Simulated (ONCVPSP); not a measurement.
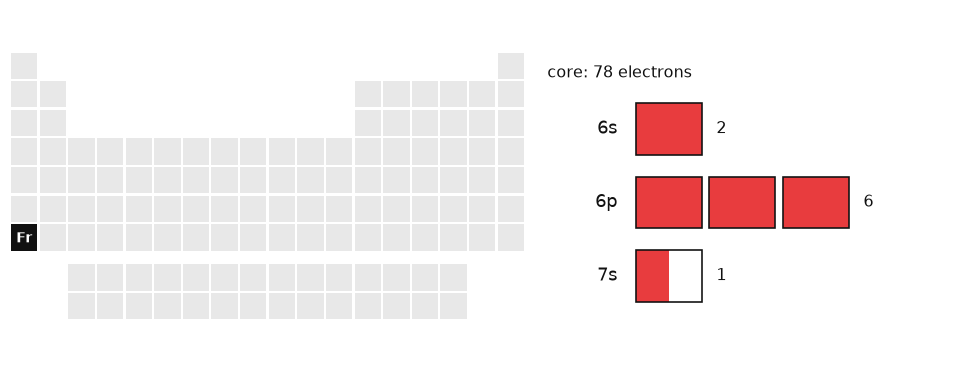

Figure 1. Left, the place of francium in the periodic table; right, the valence shells of the reference configuration: a box for each of the 2l + 1 orbitals, shaded by the share of the shell that is filled, with the electron count at the right.

**Run report: Fr, pseudopotential generation**

Francium (Fr, Z = 87), core [Xe] 4f14 5d10, reference valence 6s2 6p6 7s1, valence charge 9. Computed at this level: ONCV potential, PBE, scalar-relativistic, made with ONCVPSP 4.0.1.

**Input file**
```
# ATOM AND REFERENCE CONFIGURATION
# atsym  z   nc   nv     iexc    psfile
  Fr 87.00   13    3        4      upf
#
#   n    l    f
    1    0    2.00
    2    0    2.00
    2    1    6.00
    3    0    2.00
    3    1    6.00
    3    2   10.00
    4    0    2.00
    4    1    6.00
    4    2   10.00
    4    3   14.00
    5    0    2.00
    5    1    6.00
    5    2   10.00
    6    0    2.00
    6    1    6.00
    7    0    1.00
#
# PSEUDOPOTENTIAL AND OPTIMIZATION
# lmax
    2
#
#   l,   rc,      ep,       ncon, nbas, qcut
    0    3.30    0.00    4    8    3.90
    1    3.25    0.00    5   10    4.90
    2    2.50    0.15    4    7    3.40
#
# LOCAL POTENTIAL
# lloc, lpopt,  rc(5),   dvloc0
    4    2    1.60    4.00
#
# VANDERBILT-KLEINMAN-BYLANDER PROJECTORs
# l, nproj, debl
    0    2    3.70
    1    2    3.70
    2    3    1.70
#
# MODEL CORE CHARGE
# icmod, fcfact, rcfact
    3    3.25    1.25
#
# LOG DERIVATIVE ANALYSIS
# epsh1, epsh2, depsh
   -3.00    5.00    0.02
#
# OUTPUT GRID
# rlmax, drl
    6.00    0.01
#
# TEST CONFIGURATIONS
# ncnf
    4
# nvcnf
#   n    l    f
    3
    6    0    2.00
    6    1    6.00
    7    0    0.00
#
    3
    6    0    2.00
    6    1    6.00
    7    0    0.50
#
    4
    6    0    2.00
    6    1    6.00
    7    0    0.00
    7    1    1.00
#
    3
    6    0    2.00
    6    1    5.00
    7    0    1.00
#
```

Hardware: 1 CPU thread, shared host.

Launched with:
```bash
oncvpsp.x < Fr.dat > Fr.out
```

**Output (extracts)**
```
ONCVPSP  (Optimized Norm-Conservinng Vanderbilt PSeudopotential)
scalar-relativistic version 4.0.1

#   n    l    f        energy (Ha)
    1    0    2.00    -3.7271287E+03
    2    0    2.00    -6.8182246E+02
    2    1    6.00    -5.7606115E+02
    3    0    2.00    -1.6818515E+02
    3    1    6.00    -1.3839293E+02
    3    2   10.00    -1.1038571E+02
    4    0    2.00    -4.0691539E+01
    4    1    6.00    -3.0945180E+01
    4    2   10.00    -2.0409460E+01
    4    3   14.00    -8.9731875E+00
    5    0    2.00    -8.1504675E+00
    5    1    6.00    -5.2751474E+00
    5    2   10.00    -2.1175010E+00
    6    0    2.00    -1.0457281E+00
    6    1    6.00    -4.4863360E-01
    7    0    1.00    -7.9727382E-02

Reference configufation results
  iterations    25
  all-electron total energy (Ha)   -2.42585996D+04

Begin loop to  construct optimized pseudo wave functions
and semi-local pseudopoentials for all angular momenta

Calculating optimized projector #   1

 for l=   0

    Fraction of norm inside rc  0.984937
    Optimizing pswf for qcut=   3.90 a_B^-1,  ecut=   7.62 Ha
    Residual kinetic energy error=  2.73D-07 Ha

    Energy error per electron        Cutoff
         Ha          eV             Ha
         0.01000     0.27211        1.53
         0.00100     0.02721        3.71
         0.00010     0.00272        5.25
         0.00001     0.00027        6.42

Calculating optimized projector #   2

 for l=   0

    Fraction of norm inside rc  0.101615
    Optimizing pswf for qcut=   3.90 a_B^-1,  ecut=   7.62 Ha
    Residual kinetic energy error=  1.15D-06 Ha

    Energy error per electron        Cutoff
         Ha          eV             Ha
         0.01000     0.27211        1.20
         0.00100     0.02721        3.44
         0.00010     0.00272        5.36
         0.00001     0.00027        6.71

   Wellstate for l =  1  n = 10
     eigenvalue =   3.2514
     asymptotic potential =   3.7514
     half-point radius =  5.5391

Calculating optimized projector #   1

 for l=   1

    Fraction of norm inside rc  0.891623
    Optimizing pswf for qcut=   4.90 a_B^-1,  ecut=  12.00 Ha
    Residual kinetic energy error=  1.17D-07 Ha

    Energy error per electron        Cutoff
         Ha          eV             Ha
         0.01000     0.27211        2.53
         0.00100     0.02721        6.43
         0.00010     0.00272        8.38
         0.00001     0.00027        9.82

Calculating optimized projector #   2

 for l=   1

    Fraction of norm inside rc  0.156216
    Optimizing pswf for qcut=   4.90 a_B^-1,  ecut=  12.00 Ha
    Residual kinetic energy error=  2.50D-05 Ha

    Energy error per electron        Cutoff
         Ha          eV             Ha
         0.01000     0.27211        6.63
         0.00100     0.02721        8.10
         0.00010     0.00272       10.41
         0.00001     0.00027       18.02

   Wellstate for l =  2  n =  6
     eigenvalue =   0.1500
     asymptotic potential =   0.6500
     half-point radius =  4.3322

   Wellstate for l =  2  n =  8
     eigenvalue =   1.8500
     asymptotic potential =   2.3500
     half-point radius =  4.9620

   Wellstate for l =  2  n =  9
     eigenvalue =   3.5500
     asymptotic potential =   4.0500
     half-point radius =  4.6482

Calculating optimized projector #   1

 for l=   2

    Fraction of norm inside rc  0.312512
    Optimizing pswf for qcut=   3.40 a_B^-1,  ecut=   5.80 Ha
    Residual kinetic energy error=  4.16D-05 Ha

    Energy error per electron        Cutoff
         Ha          eV             Ha
         0.01000     0.27211        2.11
         0.00100     0.02721        2.83
         0.00010     0.00272        4.11
         0.00001     0.00027       12.02

Calculating optimized projector #   2

 for l=   2

    Fraction of norm inside rc  0.152200
    Optimizing pswf for qcut=   3.40 a_B^-1,  ecut=   5.80 Ha
    Residual kinetic energy error=  4.06D-03 Ha

    Energy error per electron        Cutoff
         Ha          eV             Ha
         0.01000     0.27211        4.11
         0.00100     0.02721       28.82
         0.00010     0.00272       37.11
         0.00001     0.00027       47.05

Calculating optimized projector #   3

 for l=   2

    Fraction of norm inside rc  0.128303
    Optimizing pswf for qcut=   3.40 a_B^-1,  ecut=   5.80 Ha
    Residual kinetic energy error=  5.06D-02 Ha

    Energy error per electron        Cutoff
         Ha          eV             Ha
         0.01000     0.27211       16.33
         0.00100     0.02721       31.87
         0.00010     0.00272       47.46
         0.00001     0.00027       54.17

Construct Vanderbilt / Kleinmman-Bylander projectors

B matrix Hermiticity error, ll=   0
   1   2    5.2466E-05

  Orthonormal projector coefficients  1.7618E+00  1.0074E+00

B matrix Hermiticity error, ll=   1
   1   2   -2.2096E-04

  Orthonormal projector coefficients  1.8529E+00  7.6297E-01

B matrix Hermiticity error, ll=   2
   1   2   -1.0983E-04
   1   3    1.8253E-04
   2   3    1.1392E-04

  Orthonormal projector coefficients -3.3799E+01  2.2388E+00  4.8583E-01

Model core correction analysis
  based on d2Exc/dn_idn_j

d2excae - all-electron derivatives

   -2.253826D-02   -1.739006D-02   -1.275513D-03
   -1.738994D-02   -1.953333D-02   -3.467677D-03
   -1.274620D-03   -3.463454D-03   -2.875769D-02

d2excps - pseudofunction derivatives with no core correction

   -3.884644D-02   -2.120455D-02   -2.478006D-03
   -2.120567D-02   -2.151747D-02   -3.760370D-03
   -2.478026D-03   -3.756141D-03   -2.887573D-02

rms 2nd derivative error    5.793512E-03

rmatch, rhocmatch    1.5461    1.6160

Teter function model core charge with specified parameters

d2excps - pseudofunction derivatives with core correction

   -2.572186D-02   -1.734089D-02   -1.633554D-03
   -1.734074D-02   -1.998312D-02   -3.539248D-03
   -1.632694D-03   -3.535007D-03   -2.881413D-02

rms 2nd derivative error    1.085881E-03

Pseudoatom total energy  -19.617128

Diagnostic tests using Vanderbilt-Kleinman-Bylander pseudopotentials
  1 or more projectors used as specified by nproj input data

   l    rcore       rmatch      e in        delta e   norm test  slope test

   0   3.3050194   3.4053669  -1.0457281   0.0000003   1.0001055   1.0000978
   0   3.3050194   3.4053669  -0.0797274   0.0000002   1.0000104   1.0000085

   1   3.2657132   3.3648674  -0.4486336  -0.0000001   1.0000313   1.0000328
   1   3.2657132   3.3648674   3.2513664   0.0000404   1.0001372   1.0001372

   2   2.5099605   2.5861684   0.1500000   0.0000036   1.0000875   1.0000875
   2   2.5099605   2.5861684   1.8500000   0.0000008   1.0002404   1.0002404
   2   2.5099605   2.5861684   3.5500000   0.0000708   1.0002271   1.0002271

 Testing for bound ghosts
   n   l    E NL Schr. Eq   E Basis Diag.   E Cutoff

   1   0       -1.045728       -1.045628     24.32
   2   0       -0.079727       -0.071442     24.32

   2   1       -0.448634       -0.448627     47.01

       2                      -15.205859     54.39  WARNING - GHOST(-)
   3   2       -0.008098        0.034375     54.39

 Testing for highly-localized positive-energy ghosts
       l    <radius>/rc     E Basis Diag.   E Cutoff

Test configuration 0

   n   l     f        eae           eps        diff
   1   0  2.0000-3727.12866020
   2   0  2.0000 -681.82246251
   2   1  6.0000 -576.06114820
   3   0  2.0000 -168.18515106
   3   1  6.0000 -138.39292918
   3   2 10.0000 -110.38571366
   4   0  2.0000  -40.69153879
   4   1  6.0000  -30.94518012
   4   2 10.0000  -20.40946043
   4   3 14.0000   -8.97318746
   5   0  2.0000   -8.15046751
   5   1  6.0000   -5.27514736
   5   2 10.0000   -2.11750101
   6   0  2.0000   -1.04572810   -1.04572781    2.83D-07
   6   1  6.0000   -0.44863360   -0.44863374   -1.42D-07
   7   0  1.0000   -0.07972738   -0.07972722    1.60D-07

    Total energies and differences
      AE_ref= -2.42585996D+04  AE_tst= -2.42585996D+04  dif=  0.00D+00
      PS_ref= -1.96171285D+01  PS_tst= -1.96171285D+01  dif=  7.82D-14
      PSP excitation error= -7.82D-14

Test configuration 1

   n   l     f        eae           eps        diff
   1   0  2.0000-3727.32409134
   2   0  2.0000 -682.01783622
   2   1  6.0000 -576.25650501
   3   0  2.0000 -168.38054762
   3   1  6.0000 -138.58832229
   3   2 10.0000 -110.58110836
   4   0  2.0000  -40.88690573
   4   1  6.0000  -31.14053488
   4   2 10.0000  -20.60480503
   4   3 14.0000   -9.16852902
   5   0  2.0000   -8.34564629
   5   1  6.0000   -5.47022407
   5   2 10.0000   -2.31235274
   6   0  2.0000   -1.23991364   -1.24045601   -5.42D-04
   6   1  6.0000   -0.63997185   -0.63988126    9.06D-05

    Total energies and differences
      AE_ref= -2.42585996D+04  AE_tst= -2.42584513D+04  dif=  1.48D-01
      PS_ref= -1.96171285D+01  PS_tst= -1.94688267D+01  dif=  1.48D-01
      PSP excitation error= -1.25D-05

Test configuration 2

   n   l     f        eae           eps        diff
   1   0  2.0000-3727.22023978
   2   0  2.0000 -681.91402233
   2   1  6.0000 -576.15270152
   3   0  2.0000 -168.27672063
   3   1  6.0000 -138.48449747
   3   2 10.0000 -110.47728251
   4   0  2.0000  -40.78309841
   4   1  6.0000  -31.03673531
   4   2 10.0000  -20.50101194
   4   3 14.0000   -9.06473795
   5   0  2.0000   -8.24195977
   5   1  6.0000   -5.36660207
   5   2 10.0000   -2.20887286
   6   0  2.0000   -1.13689705   -1.13710300   -2.06D-04
   6   1  6.0000   -0.53878084   -0.53874812    3.27D-05
   7   0  0.5000   -0.14720391   -0.14720560   -1.68D-06

    Total energies and differences
      AE_ref= -2.42585996D+04  AE_tst= -2.42585432D+04  dif=  5.64D-02
      PS_ref= -1.96171285D+01  PS_tst= -1.95607592D+01  dif=  5.64D-02
      PSP excitation error= -4.59D-06

Test configuration 3

   n   l     f        eae           eps        diff
   1   0  2.0000-3727.18342859
   2   0  2.0000 -681.87724762
   2   1  6.0000 -576.11591103
   3   0  2.0000 -168.24000207
   3   1  6.0000 -138.44777689
   3   2 10.0000 -110.44056201
   4   0  2.0000  -40.74639883
   4   1  6.0000  -31.00003314
   4   2 10.0000  -20.46430839
   4   3 14.0000   -9.02803675
   5   0  2.0000   -8.20525668
   5   1  6.0000   -5.32986885
   5   2 10.0000   -2.17209042
   6   0  2.0000   -1.10025490   -1.10038655   -1.32D-04
   6   1  6.0000   -0.50129179   -0.50090582    3.86D-04
   7   1  1.0000   -0.04676825   -0.04679147   -2.32D-05

    Total energies and differences
      AE_ref= -2.42585996D+04  AE_tst= -2.42585406D+04  dif=  5.90D-02
      PS_ref= -1.96171285D+01  PS_tst= -1.95582130D+01  dif=  5.89D-02
      PSP excitation error=  1.28D-04

Test configuration 4

   n   l     f        eae           eps        diff
   1   0  2.0000-3727.49041775
   2   0  2.0000 -682.18252197
   2   1  6.0000 -576.42135094
   3   0  2.0000 -168.54429080
   3   1  6.0000 -138.75207274
   3   2 10.0000 -110.74485812
   4   0  2.0000  -41.04993764
   4   1  6.0000  -31.30348737
   4   2 10.0000  -20.76766725
   4   3 14.0000   -9.33129964
   5   0  2.0000   -8.50651847
   5   1  6.0000   -5.63060995
   5   2 10.0000   -2.47087189
   6   0  2.0000   -1.37704503   -1.37970667   -2.66D-03
   6   1  5.0000   -0.75579849   -0.75655533   -7.57D-04
   7   0  1.0000   -0.27425535   -0.27418002    7.53D-05

    Total energies and differences
      AE_ref= -2.42585996D+04  AE_tst= -2.42580015D+04  dif=  5.98D-01
      PS_ref= -1.96171285D+01  PS_tst= -1.90182688D+01  dif=  5.99D-01
      PSP excitation error= -7.06D-04
```

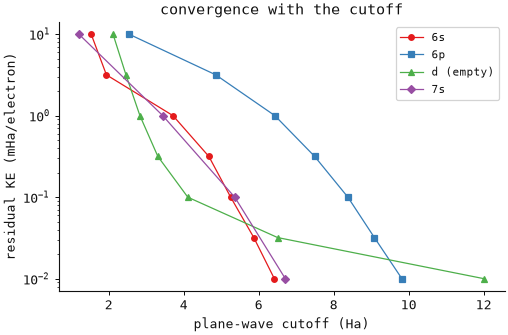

Figure 2. Residual kinetic energy of the pseudo-waves (the first of each channel, and further valence shells) beyond the plane-wave cutoff, as the generator prints it.

- Cutoffs for the occupied states: 6.4 Ha for 1 mHa and 8.4 Ha for 0.1 mHa per electron. The first is set by 6p.
- Hardest wave at 1 mHa per electron: 6p, with rc = 3.25 bohr and qcut = 4.9 1/bohr. The optimisation minimises, but can't always remove, the kinetic energy above qcut²/2 = 12.0 Ha, and a larger rc would as a rule soften the wave at some cost in transferability.
- Cutoffs for 1 mHa per electron: 6p: 6.4 Ha; 6s: 3.7 Ha; 7s: 3.4 Ha; d (empty): 2.8 Ha. The potential isn't sound: its ghost test gives GHOST(-) flagged for d at -413.8 eV; no localised positive-energy state flagged.

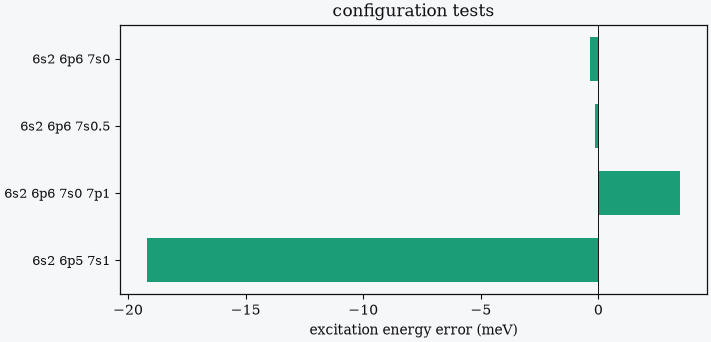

Figure 3. Errors, all-electron minus pseudo, of the energies of valence configurations relative to the unpolarised reference 6s2 6p6 7s1.

- Worst configuration: 6s2 6p5 7s1 (charge +1): the error is -19 meV on an all-electron energy of +16.28 eV relative to the reference, or 0.12 %.
- Configurations within 10 meV and within 50 meV: 3 and 4 of 4.
- Errors in meV: 6s2 6p6 7s0: -0.3; 6s2 6p6 7s0.5: -0.1; 6s2 6p6 7s0 7p1: +3.5; 6s2 6p5 7s1: -19.

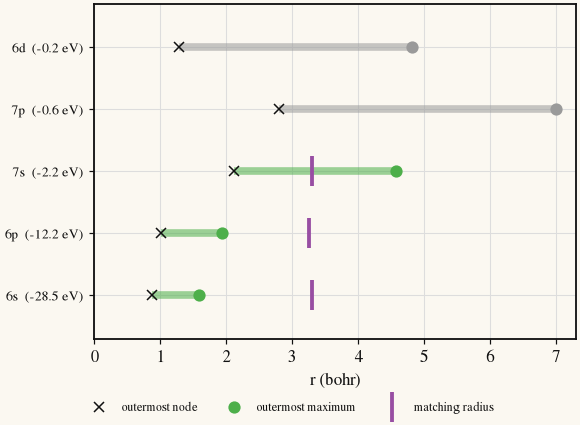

Figure 4. Outer shells of the all-electron reference atom: each bar runs from the outermost node (or the nucleus) to the outermost maximum of u(r); the tick is the radius chosen for the pseudo-wave. Shells without a tick have no pseudo-wave of their own. Levels, nodes and maxima are from ld1.x, scalar-relativistic.

- Radii against the shells: 6s: 3.30 bohr, outside the maximum; 6p: 3.25 bohr, outside the maximum; 7s: 3.30 bohr, between node and maximum.

**Summary**

- outcome: generated, with a ghost state
- cutoffs needed: 6.4 Ha and 8.4 Ha (the cutoffs at which the residual kinetic energy of the hardest occupied pseudo-wave falls to 1 and 0.1 mHa per electron)
- ghost test: GHOST(-) flagged for d at -413.8 eV; no localised positive-energy state flagged
- largest excitation error: -19 meV (all-electron minus pseudo) for 6s2 6p5 7s1, out of 4 test configurations
- rms error of d²Exc/dni dnj: 5.79 mHa without and 1.09 mHa with the model core
- range over which the phases arctan(r R′/R) at the test radius agree within 0.05 rad (a looser test near the poles than one of phase shifts): s: up to about 2.3 Ha; p: up to about 0.5 Ha; d: from about -1.9 Ha upwards; f: not judged, local potential alone
- wall time: 5.6 s

**Notes**

The potential has a bound ghost state, so it can't be used as it stands.
